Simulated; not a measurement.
# I(V) of Cr(100) / 5.25 Å vacuum / Cr(100), part 2 of 2

How does Cr(100) / 5.25 Å vacuum / Cr(100) conduct as the bias rises, and where does the voltage fall?

unnamed code; plane-wave DFT, PBE, PAW files; density and current solved under bias between two reservoirs (Landauer), atoms on ideal sites; PAW set soft_1 (the session's first sound run).

So far: Starting point; Under bias.

### Step 2. Under bias (continued)

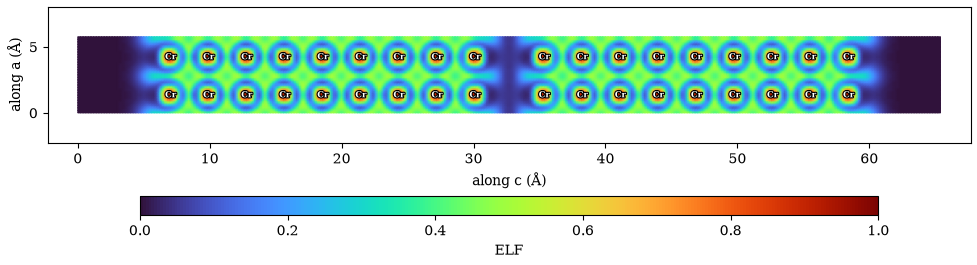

ELF in the ca plane at fractional y = 0.000, with atoms of Cr within 0.2 Å of it. It is the smooth field of the valence electrons, not physical close to the nuclei. The map starts off the cell's origin, so that atoms lie inside it.

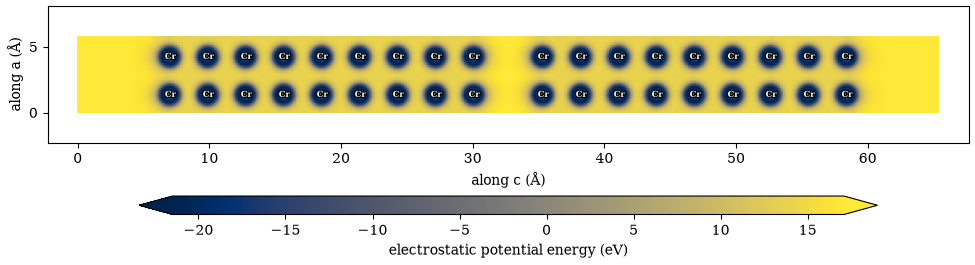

Electrostatic potential energy in the ca plane at fractional y = 0.000, with atoms of Cr within 0.2 Å of it. With pseudopotentials it is smooth inside the atoms' cores, unlike the true potential. The map starts off the cell's origin, so that atoms lie inside it.

The biased cycles converged, and the potential of a lead differs from one period to the next by at most 48 meV, within some hundredths of an eV as wanted.

By hand: at 2 V the transmission averages 0.0622 per spin between −V/2 and V/2, so I ≈ G0 T V = 7.748×10⁻⁵ S × 0.0622 × 2 V = 9.6e-6 A, against 9.5e-6 A from the program's sum.

### Step 3. Slope of the curve

This step: plane-wave DFT, PBE, PAW files; density and current solved under bias between two reservoirs (Landauer), differences of the sweep; PAW set soft_1.

dI/dV by differences against bias:

```csv
bias (V),dI/dV by differences (G0 a cell)
0.150,0.0946
0.450,0.0514
0.800,0.0557
1.250,0.0582
1.750,0.0549
```

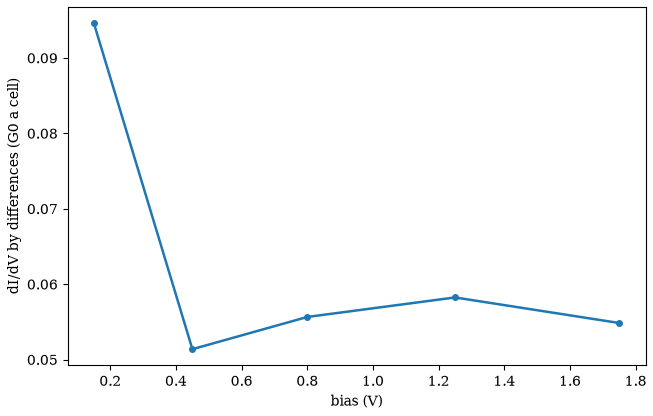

dI/dV by differences, plotted against bias.

### Step 4. The same junction, with changed settings: output.current_voltage.bias = [0.1, -0.3, -0.6]

A repeat with a changed input, to see how far the result depends on it.

This step: plane-wave DFT, PBE, PAW files; density and current solved under bias between two reservoirs (Landauer), atoms on ideal sites; changed: output.current_voltage.bias = [0.1, -0.3, -0.6]; PAW set soft_1.

input.yaml

```yaml
crystal:
  lattice:
    - [2.8839, 0.0, 0.0]
    - [0.0, 2.8839, 0.0]
    - [0.0, 0.0, 65.3924]
  atoms:
    - { symbol: Cr, position: [0.0, 0.0, 0.1070460787] }
    - { symbol: Cr, position: [0.5, 0.5, 0.1290968064] }
    - { symbol: Cr, position: [0.0, 0.0, 0.151147534] }
    - { symbol: Cr, position: [0.5, 0.5, 0.1731982616] }
    - { symbol: Cr, position: [0.0, 0.0, 0.1952489892] }
    - { symbol: Cr, position: [0.5, 0.5, 0.2172997168] }
    - { symbol: Cr, position: [0.0, 0.0, 0.2393504444] }
    - { symbol: Cr, position: [0.5, 0.5, 0.261401172] }
    - { symbol: Cr, position: [0.0, 0.0, 0.2834518996] }
    - { symbol: Cr, position: [0.5, 0.5, 0.3055026272] }
    - { symbol: Cr, position: [0.0, 0.0, 0.3275533548] }
    - { symbol: Cr, position: [0.5, 0.5, 0.3496040824] }
    - { symbol: Cr, position: [0.0, 0.0, 0.37165481] }
    - { symbol: Cr, position: [0.5, 0.5, 0.3937055376] }
    - { symbol: Cr, position: [0.0, 0.0, 0.4157562653] }
    - { symbol: Cr, position: [0.5, 0.5, 0.4378069929] }
    - { symbol: Cr, position: [0.0, 0.0, 0.4598577205] }
    - { symbol: Cr, position: [0.0, 0.0, 0.5401422795] }
    - { symbol: Cr, position: [0.5, 0.5, 0.5621930071] }
    - { symbol: Cr, position: [0.0, 0.0, 0.5842437347] }
    - { symbol: Cr, position: [0.5, 0.5, 0.6062944624] }
    - { symbol: Cr, position: [0.0, 0.0, 0.62834519] }
    - { symbol: Cr, position: [0.5, 0.5, 0.6503959176] }
    - { symbol: Cr, position: [0.0, 0.0, 0.6724466452] }
    - { symbol: Cr, position: [0.5, 0.5, 0.6944973728] }
    - { symbol: Cr, position: [0.0, 0.0, 0.7165481004] }
    - { symbol: Cr, position: [0.5, 0.5, 0.738598828] }
    - { symbol: Cr, position: [0.0, 0.0, 0.7606495556] }
    - { symbol: Cr, position: [0.5, 0.5, 0.7827002832] }
    - { symbol: Cr, position: [0.0, 0.0, 0.8047510108] }
    - { symbol: Cr, position: [0.5, 0.5, 0.8268017384] }
    - { symbol: Cr, position: [0.0, 0.0, 0.848852466] }
    - { symbol: Cr, position: [0.5, 0.5, 0.8709031936] }
    - { symbol: Cr, position: [0.0, 0.0, 0.8929539213] }
kpoints:
  mp_grid: { grid: [7, 7, 1] }
hamiltonian:
  xc: pbe
  pseudopotentials: { kind: paw, paw: { folder: soft_1 } }
scf:
  occupations: { method: fermi_dirac, width: 0.1 }
  max_iter: 80
output:
  current_voltage:
    leads: [[7, 9], [24, 26]]
    bias: [0.1, -0.3, -0.6]
    kmesh: [14, 14]
    de: 0.036
    electrode_ends: [16, 17]
  write_potential: true
  write_density: true
  volumetric_format: npy
```

Command:

```console
$ dft run input.yaml --threads 4 --pin off --max-ram 15360MiB --backend cpu --events-out ev --progress --plain --runs-dir out
```

Numbers of over 12 decimals in the logs are rounded to 6 here.

The log of the run:

```text
[...]
Crystal: 34 atoms, lattice volume = 543.861 Å³
Basis set: ecut = 420 eV, 10567 PW (Γ)
Bands: 286, of which v1, the nominal top of the filled ones, is band 238 counted from 1 (237 counted from 0)
Symmetry: 16 space group operations
[...]
k-points: 10 of 49
[...]
SCF iter   1: F=—  HF=-114900.499372 eV  |F-HF|=—  |Δ(HF+E_count)|=         —  Δρ=2.28e-1  dr2=1.10e3  ethr=3.10e-3  ⟨swp⟩=8.1  Hψ=11856  notcnv=0
[...]
SCF iter  19: F=-114835.039634 eV  HF=-114835.039634 eV  |F-HF|=2.61e-8  |Δ(HF+E_count)|=   1.31e-8  Δρ=1.20e-6  dr2=3.06e-8  ethr=2.10e-11  ⟨swp⟩=14.4  Hψ=7766  notcnv=0
SCF 1 converged in 19 iterations: F = -114835.039634 eV  dr2 = 3.06e-8
[...]
bias +0 V, iteration  1: dr2 7.12e-3 eV, mean Fermi level 13.0093 eV
bias +0 V, iteration  2: dr2 3.95e-3 eV, mean Fermi level 13.0125 eV
bias +0 V, iteration  3: dr2 9.76e-4 eV, mean Fermi level 13.0102 eV
bias +0 V, iteration  4: dr2 2.23e-4 eV, mean Fermi level 13.0107 eV
bias +0 V, iteration  5: dr2 8.45e-6 eV, mean Fermi level 13.0111 eV
bias +0 V, iteration  6: dr2 5.90e-7 eV, mean Fermi level 13.0113 eV
bias +0 V, iteration  7: dr2 1.93e-7 eV, mean Fermi level 13.0113 eV
bias +0 V, iteration  8: dr2 4.15e-8 eV, mean Fermi level 13.0114 eV
bias +0.1 V, iteration  1: dr2 4.74e1 eV, mean Fermi level 13.0110 eV
bias +0.1 V, iteration  2: dr2 7.18e0 eV, mean Fermi level 13.0118 eV
bias +0.1 V, iteration  3: dr2 2.81e-2 eV, mean Fermi level 13.0112 eV
bias +0.1 V, iteration  4: dr2 3.13e-3 eV, mean Fermi level 13.0121 eV
bias +0.1 V, iteration  5: dr2 4.76e-4 eV, mean Fermi level 13.0121 eV
bias +0.1 V, iteration  6: dr2 1.05e-4 eV, mean Fermi level 13.0121 eV
bias +0.1 V, iteration  7: dr2 1.49e-5 eV, mean Fermi level 13.0121 eV
bias +0.1 V, iteration  8: dr2 2.13e-6 eV, mean Fermi level 13.0122 eV
bias +0.1 V, iteration  9: dr2 3.82e-7 eV, mean Fermi level 13.0122 eV
bias +0.1 V, iteration 10: dr2 7.51e-8 eV, mean Fermi level 13.0122 eV
bias -0.3 V, iteration  1: dr2 5.84e1 eV, mean Fermi level 13.0110 eV
bias -0.3 V, iteration  2: dr2 1.36e1 eV, mean Fermi level 13.0134 eV
bias -0.3 V, iteration  3: dr2 6.14e-1 eV, mean Fermi level 13.0093 eV
bias -0.3 V, iteration  4: dr2 1.75e-2 eV, mean Fermi level 13.0130 eV
bias -0.3 V, iteration  5: dr2 3.90e-3 eV, mean Fermi level 13.0133 eV
bias -0.3 V, iteration  6: dr2 1.19e-3 eV, mean Fermi level 13.0132 eV
bias -0.3 V, iteration  7: dr2 7.78e-5 eV, mean Fermi level 13.0134 eV
bias -0.3 V, iteration  8: dr2 1.02e-5 eV, mean Fermi level 13.0135 eV
bias -0.3 V, iteration  9: dr2 4.38e-6 eV, mean Fermi level 13.0135 eV
bias -0.3 V, iteration 10: dr2 1.37e-6 eV, mean Fermi level 13.0135 eV
bias -0.3 V, iteration 11: dr2 1.11e-6 eV, mean Fermi level 13.0135 eV
bias -0.3 V, iteration 12: dr2 2.95e-7 eV, mean Fermi level 13.0135 eV
bias -0.3 V, iteration 13: dr2 1.91e-8 eV, mean Fermi level 13.0135 eV
bias -0.6 V, iteration  1: dr2 2.67e-1 eV, mean Fermi level 13.0167 eV
bias -0.6 V, iteration  2: dr2 4.10e-2 eV, mean Fermi level 13.0173 eV
bias -0.6 V, iteration  3: dr2 9.37e-3 eV, mean Fermi level 13.0168 eV
bias -0.6 V, iteration  4: dr2 8.31e-4 eV, mean Fermi level 13.0169 eV
bias -0.6 V, iteration  5: dr2 1.26e-4 eV, mean Fermi level 13.0169 eV
bias -0.6 V, iteration  6: dr2 3.70e-5 eV, mean Fermi level 13.0169 eV
bias -0.6 V, iteration  7: dr2 2.04e-5 eV, mean Fermi level 13.0169 eV
bias -0.6 V, iteration  8: dr2 5.45e-6 eV, mean Fermi level 13.0169 eV
bias -0.6 V, iteration  9: dr2 1.12e-6 eV, mean Fermi level 13.0169 eV
bias -0.6 V, iteration 10: dr2 1.44e-7 eV, mean Fermi level 13.0169 eV
bias -0.6 V, iteration 11: dr2 2.42e-8 eV, mean Fermi level 13.0169 eV
transmission: 111 of 1044 steps passed
transmission: 211 of 1044 steps passed
[...]
transmission: 1044 of 1044 steps passed
[...]
SCF converged after 19 iterations
Free energy (F): -114835.039634 eV
[...]
Internal energy: -114833.814676 eV  (E = F + TS)
E sigma→0 (E₀):  -114834.427155 eV
Entropy (-TS):   -1.224958 eV (-36.028 meV/atom)
Fermi energy:    13.009633 eV
[...]
--- Band table (eV; the first three rows and the last of 10) ---
  k-point 0: bands = [... 234 lower, 12.7336, 12.7561, 12.7562, 12.7724, 12.7724, 12.7726, 12.7726, 12.8320, ... 44 higher]
  k-point 1: bands = [... 234 lower, 12.9089, 13.0130, 13.0131, 13.0176, 13.0185, 13.0275, 13.0275, 13.0911, ... 44 higher]
  k-point 2: bands = [... 234 lower, 12.9389, 12.9389, 12.9397, 12.9398, 13.1093, 13.1113, 13.2771, 13.2772, ... 44 higher]
  k-point 9: bands = [... 234 lower, 13.9064, 13.9129, 13.9208, 13.9208, 13.9209, 13.9217, 13.9291, 13.9337, ... 44 higher]
--- Current–voltage curve ---
[...]
electrodes : end at 30.07 and 35.32 Å
  density    : 566 bands, filled at a thermal energy of 1.000e-1 eV; current at 300 K
[...]
-0.3    -2.1986e-6          -1.9840e-6           -2.1910e-6       7.2116e-9     -0.279          -2.09e-3           30.3   13
      -0.6    -3.3959e-6          -2.6763e-6           -3.4285e-6       7.5671e-9     -0.568          -4.97e-3           30.9   11
  At 0 V the conductance is 8.5127e-6 S, 1.0235e14 S/m².
```

Elapsed: 32 min, on 4 threads of Arm Neoverse V1, shared host; peak memory 8.1 GiB.

This step gave:

```
current at 0.1 V                          : 8.12e-7 A
voltage drop at 0.1 V                     : 0.08914 V
current at -0.3 V                         : -2.20e-6 A
voltage drop at -0.3 V                    : -0.2794 V
current at -0.6 V                         : -3.40e-6 A
voltage drop at -0.6 V                    : -0.5681 V
I/V at the lowest positive bias, per cell : 0.1048 G₀
```

Cell area 8.317 Å². The current through one cell, I by bias:

```csv
bias (V),"current through one cell, I (μA)"
-0.600,-3.40
-0.300,-2.20
0.000,0
0.100,0.812
```

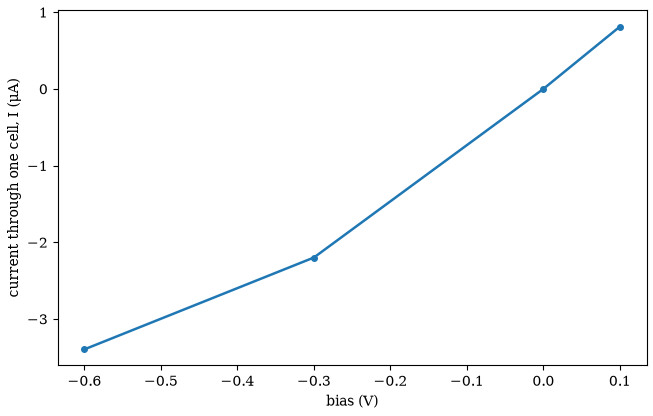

Current through one cell, I, plotted against bias.

Curves for up to five of the biases; the window between the two Fermi levels is ±V/2. The transmission per spin, zone mean by energy, zero at the mean Fermi level; read off at these points:

```csv
energy (eV),0 V,0.1 V,-0.3 V,-0.6 V
-0.576,-,-,-,0.0422
-0.468,-,-,-,0.0429
-0.360,-,-,0.0579,0.0507
-0.252,0.104,0.0431,0.0451,0.0446
-0.144,0.110,0.106,0.0718,0.0451
-0.072,0.122,0.117,0.0748,0.0610
-0.036,0.117,0.111,0.0827,0.0460
0.000,0.104,0.0947,0.0938,0.0897
0.036,0.0980,0.0952,0.101,0.0730
0.144,0.153,0.158,0.129,0.0998
0.252,0.187,0.186,0.153,0.103
0.360,-,-,0.158,0.147
0.468,-,-,-,0.170
0.576,-,-,-,0.137
```

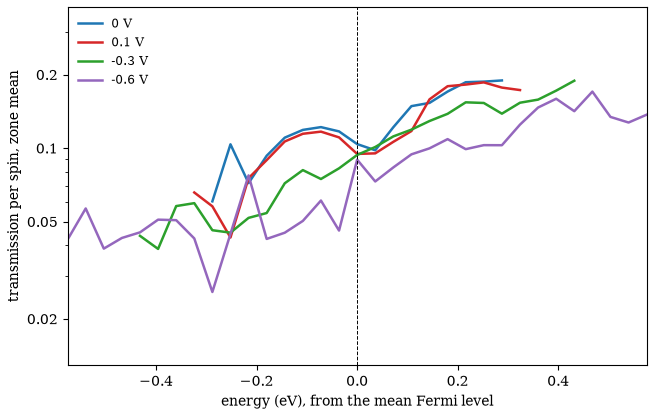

Transmission per spin, zone mean, plotted against energy.

Table of open channels of the leads at 0 V, zone mean by energy, zero at the Fermi level:

```csv
energy (eV),channels left,channels right
-0.288,1.23,1.23
-0.252,1.19,1.19
-0.216,1.23,1.23
-0.180,1.23,1.23
-0.144,1.23,1.23
-0.108,1.21,1.21
-0.072,1.26,1.26
-0.036,1.26,1.26
0.000,1.34,1.34
0.036,1.34,1.34
0.072,1.36,1.36
0.108,1.44,1.44
0.144,1.52,1.52
0.180,1.56,1.56
0.216,1.56,1.56
0.252,1.64,1.64
0.288,1.72,1.72
```

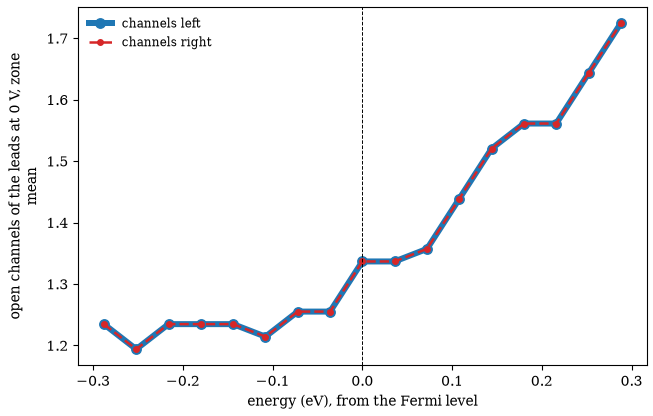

Open channels of the leads at 0 V, zone mean against energy.

The Hartree potential energy less that at 0 V, planar mean (0.1 V) oscillates, so the rows of the table below give means over windows of 5 Å about each position, cut where the curve ends. Its maxima inside the range that stand out by 2 % of the span (Å: eV): 5.8: 0.0519, 29.9: 0.0372, 34.1: -0.0107, 36.8: -0.0343. Its minima: 28.4: 0.0327, 32.5: -0.0177, 35.5: -0.0372, 59.6: -0.0506.

Hartree potential energy less that at 0 V, planar mean against z; means over each step:

```csv
z (Å),0.1 V (eV),-0.3 V (eV),-0.6 V (eV)
0,0.0132,-0.0371,-0.0721
5,0.0444,-0.130,-0.258
10,0.0506,-0.147,-0.294
15,0.0493,-0.144,-0.288
20,0.0469,-0.139,-0.280
25,0.0422,-0.135,-0.275
30,0.0198,-0.116,-0.246
35,-0.0254,0.0849,0.170
40,-0.0403,0.136,0.277
45,-0.0445,0.144,0.293
50,-0.0473,0.149,0.300
55,-0.0490,0.152,0.305
60,-0.0451,0.139,0.279
65,-0.0151,0.0476,0.0973
```

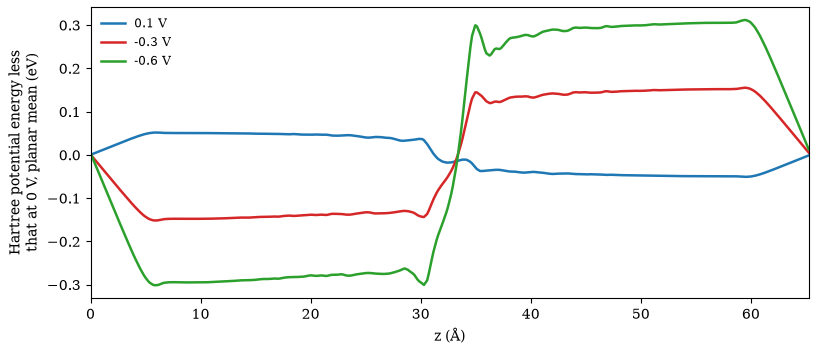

Hartree potential energy less that at 0 V, planar mean against z.

The currents are -3.40e-6 A at -0.6 V, -2.20e-6 A at -0.3 V and 8.12e-7 A at 0.1 V.

### Step 5. Summary of results

```yaml
conductance_at_0_v: 1.0e14 S/m²
current_density_at_0p3_v: 2.64e13 A/m²
current_density_at_0p6_v: 4.08e13 A/m²
current_density_at_1_v: 6.15e13 A/m²
current_density_at_1p5_v: 8.87e13 A/m²
current_density_at_2_v: 1.14e14 A/m²
voltage_drop_at_2_v: 1.90 V
```

The junction passes 1.1e14 A/m² at 2 V and has a conductance of 1.0e14 S/m² at 0 V. With 0.11 G0 per surface cell the junction lies between tunnelling and contact. 94.8 % of the bias falls between the cuts in the two leads at 2 V, the rest at the reservoirs. I/V changes by a factor of 0.65 from 0.3 to 2 V: the curve is sublinear. I/V reads 1, 0.77, 0.70, 0.67 and 0.65 of its value at 0.3 V along the sweep, and the conductance at 0 V is 1.2 of it. At such a bias the atoms are still frozen at their places and the functional is that of the ground state; both are approximations. On every other k-point the current differs by up to 24 % (at 1.5 V), so the mesh isn't converged. The runs have no spin polarisation, although Cr can order magnetically, which would change the channels.

[Logs are printed without paths, hosts, clocks, repeated set-up lines and the standing remarks that a program may print on its own settings, such as how far it seeks lower states.]

[Hosts, paths, dates, database ids (printed as entryN), source tags and the programs' standing remarks are cut or masked in the printed files.]
